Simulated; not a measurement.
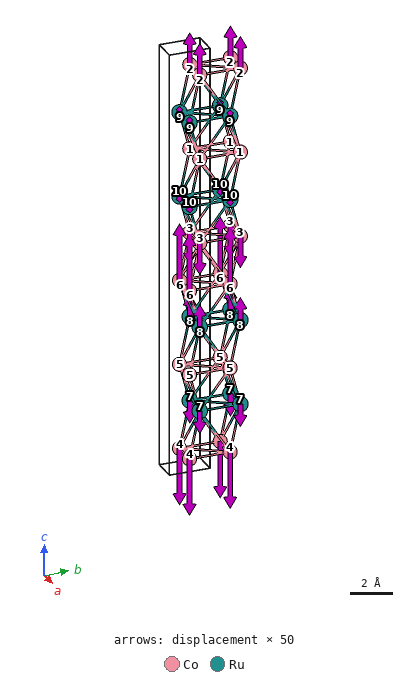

A relaxation of crystalline Co$_{3}$Ru$_{2}$ (a generated structure, set up in P6_3/mmc) (coarse preliminary run). The starting structure is drawn; purple arrows show the displacements (the part carried along by the change of the cell is left out), 50 times their true length.

The picture is a ball-and-stick view of the cell of the calculation, repeated 2 × 2 × 1 with one cell outlined, seen slightly off an axis.

Theory: DFT PBE, scalar-relativistic, plane waves, PAW.

Input file:
```yaml
crystal:
  lattice:
    - [2.56070298, 0.0, 0.0]
    - [-1.28035149, 2.21763384, 0.0]
    - [0.0, 0.0, 20.47263051]
  atoms:
    - { symbol: Co, position: [0.33333333, 0.66666667, 0.75], spin: -3.0 }
    - { symbol: Co, position: [0.33333333, 0.66666667, 0.95], spin: 3.0 }
    - { symbol: Co, position: [0.33333333, 0.66666667, 0.55], spin: 3.0 }
    - { symbol: Co, position: [0.66666667, 0.33333333, 0.05], spin: -3.0 }
    - { symbol: Co, position: [0.66666667, 0.33333333, 0.25], spin: 3.0 }
    - { symbol: Co, position: [0.66666667, 0.33333333, 0.45], spin: 3.0 }
    - { symbol: Ru, position: [0.33333333, 0.66666667, 0.15] }
    - { symbol: Ru, position: [0.33333333, 0.66666667, 0.35] }
    - { symbol: Ru, position: [0.66666667, 0.33333333, 0.85] }
    - { symbol: Ru, position: [0.66666667, 0.33333333, 0.65] }
basis:
  ecutwfc: 420
kpoints:
  mp_grid: { grid: [6, 6, 1] }
hamiltonian:
  xc: pbe
scf:
  occupations: { method: gaussian, width: 0.1 }
  lower_state_search: "off"
output:
  forces: true
  stress: true
  eigenvalues: true
  populations: true
magnetization:
  spin_polarized: true
relax:
  adjacent_minimum: "off"
  f_tol: 0.04
  max_steps: 70
  cell: { stress_tol: 0.4 }
```

Launched with:
```bash
dft run input.yaml --threads 1 --pin off --max-ram 2560MiB --backend cpu --events-out ev --progress --plain --runs-dir out
```

> Which element moves most?

Cobalt: up to 0.056 Å, against 0.023 Å for ruthenium.

> What happened in the run?

The largest moves relative to the cell, 0.056 Å, are those of Co4 and Co6. Co6 goes along +c. Largest moves by element: Co 0.056 Å, Ru 0.023 Å. The drawn cell changes as follows: a = b 2.561 → 2.626 Å (+2.5 %), c 20.473 → 20.396 Å (−0.4 %); the volume changes by +4.7 %. Some distances before and after: Ru10–Ru10 2.561 → 2.626 Å, Co1–Co1 2.561 → 2.626 Å, Co2–Co4 2.525 → 2.472 Å, Co4–Ru7 2.525 → 2.568 Å. The space group (tolerance 0.01 Å) goes from P6_3/mmc (No. 194) to P-6m2 (No. 187). The energy falls by 36.2 meV per atom in 4 accepted moves (5 points after the start). The largest force component goes from 0.75 to 0.0061 eV/Å. The pressure goes from 13.77 to 0.08 GPa. The SCF was repeated once at an unchanged geometry on a basis and grid sized afresh for the cell, which shifted the energy by 0.6 meV per atom at most. The program noted that the starting moments weren't kept. The run may lie on a higher electronic state than the lowest, so the end point isn't shown to be the ground-state structure.

Limits of the set-up: the k-point mesh is coarse for a cell with partly filled bands.

Time and hardware: the PBE cell relaxation behind this (10 atoms in its input) took 8.5 min (wall time) on one thread of Intel Xeon Platinum 8259CL (Skylake/Cascade Lake), with a peak memory of 0.94 GiB. The host was shared with other jobs. The program was a development build.
